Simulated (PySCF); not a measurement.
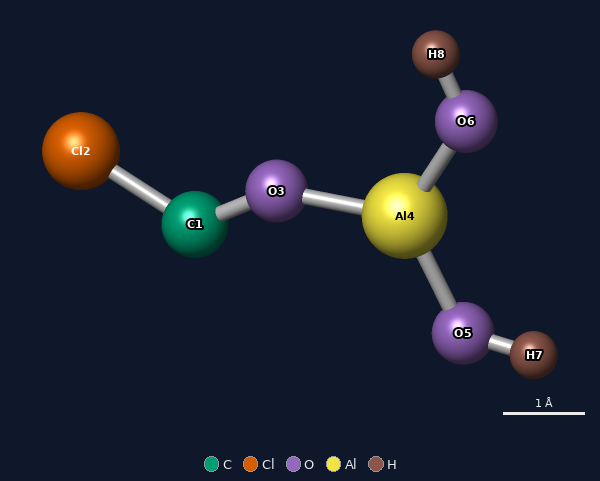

Fig. 1: The structure (ball-and-stick view, seen at a tilt; atoms are numbered from 1 in the order of the input). Sticks mark near contacts. Bond lengths as drawn: Al–O 1.68 to 1.71 Å, C–Cl 1.71 Å, C–O 1.30 Å and H–O 0.96 Å.

# CH$_{2}$AlClO$_{3}$: EPR calculation

- system: CH$_{2}$AlClO$_{3}$, multiplicity 3, SMILES [OH][Al]([OH])[O][C]Cl
- method: UKS BHandHLYP, IGLO-III on Al C Cl O, pcH-1 on H, non-relativistic, mean-field spin-orbit, GIAO (PySCF 2.14.0)

### The input
```
{"job": {"kind": "epr", "xc": "BHandHLYP"}, "charge": 0, "multiplicity": 3}
C     -0.377261    -0.941309    -2.041742
Cl     0.261865    -0.885258    -3.624074
O      0.055500    -0.215287    -1.049501
Al    -0.043011     0.136655     0.621033
O     -1.175170    -0.686751     1.557110
O      0.998190     1.301884     1.253547
H     -1.316899    -0.549416     2.494524
H      1.642784     1.810909     0.760802
```

The first line tells a small driver script what to run in PySCF; the rest is the geometry in Å.

Run on 1 CPU thread, shared host.

Launched with:
```bash
OMP_NUM_THREADS=1 python <driver script> task.json out
```

### The program's output
```
UKS, coarse grid
  cycle   1  E = -967.14914477  |g| = 9.37e-01
  cycle   2  E = -964.34123941  |g| = 2.25e+00
  cycle   3  E = -967.42078348  |g| = 4.16e-01
  cycle   4  E = -967.61546408  |g| = 2.66e-01
  cycle   5  E = -967.64614661  |g| = 1.28e-01
  cycle   6  E = -967.65167275  |g| = 8.53e-02
  cycle   7  E = -967.65640072  |g| = 3.33e-02
  cycle   8  E = -967.65724372  |g| = 8.43e-03
  cycle   9  E = -967.65730540  |g| = 2.31e-03
  cycle  10  E = -967.65731132  |g| = 1.10e-03
  cycle  11  E = -967.65731325  |g| = 6.87e-04
UKS, final grid
  cycle   1  E = -967.65731372  |g| = 8.29e-04
  cycle   2  E = -967.65731361  |g| = 1.06e-03
  cycle   3  E = -967.65731398  |g| = 6.61e-05
  cycle   4  E = -967.65731399  |g| = 3.98e-05
  cycle   5  E = -967.65731399  |g| = 9.80e-06
E = -967.65731399 Eh   <S^2> = 2.0092 (exact 2.0000)
g shifts (ppm)      1          2          3
  rmc          -217       -217       -217
  gc             37          1         22
  oz_so        -135       1263       1666
  total        -314       1047       1472
hyperfine (MHz)  atom isotope    a_iso     a_fc   dipolar eigenvalues
    0   13C     484.81     484.74    -70.39      4.63     65.76
    1  35Cl      32.38      32.33    -28.44      1.34     27.10
    2   17O     -24.94     -24.92    -13.93     -7.44     21.37
    3  27Al      -7.15      -7.12     -1.84     -0.59      2.43
    4   17O       0.57       0.57     -0.24     -0.04      0.28
    5   17O      -0.40      -0.40     -0.29     -0.19      0.48
    6    1H      -0.32      -0.32     -0.80     -0.79      1.59
    7    1H      -0.10      -0.10     -1.09     -0.82      1.91
zero-field splitting (cm-1)  D = -0.9939  E = -0.1802  (spin-spin 0.5616, spin-orbit -1.4146)
```

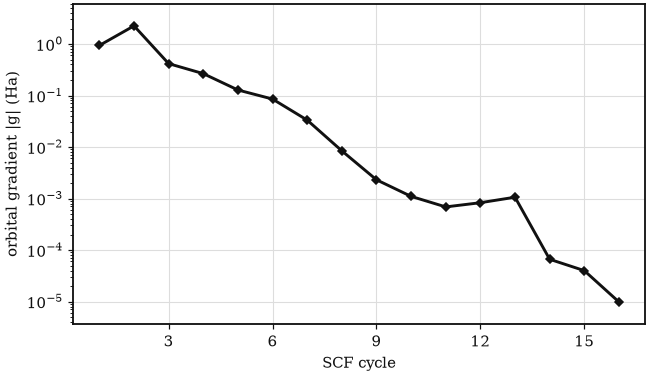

Fig. 2: Convergence of the self-consistent field: orbital gradient |g| against the SCF cycle. All cycles printed in the log are drawn one after another.

### Summary

- outcome: converged
- total energy: −967.657314 hartree
- ⟨S²⟩: 2.009
- isotropic g: 2.0031
- wall time: 72 s
- peak memory: 0.95 GiB

Hardware used: one thread of Arm Neoverse V1. The machine was shared with other jobs.
